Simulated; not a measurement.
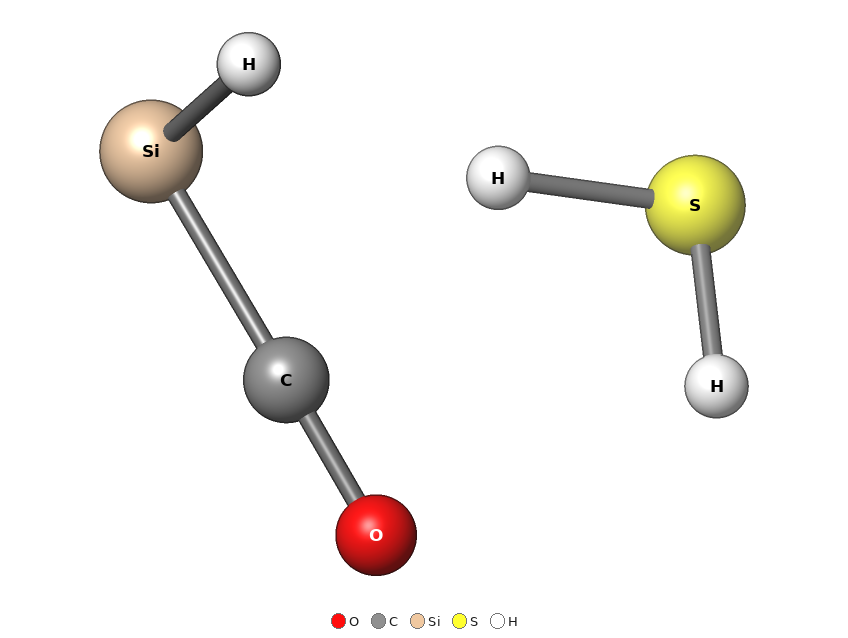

State: charge −1, singlet. The computed structure is the end point of a PBE0-D4/def2-TZVPD optimisation. No frequency run is at hand to confirm it as a minimum. Method: RKS PBE0-D4/def2-TZVPPD.

### Estimate the HOMO energy (Kohn–Sham orbital).

−0.33 eV.

### What is the dispersion correction?

−14.7 kJ/mol.

Timing: the PBE0-D4/def2-TZVPPD run behind this (7 atoms in its input) took 4.4 s (wall time) on 2 threads of Arm Neoverse V2. The host was shared, so the time is rough. The program was a development build.
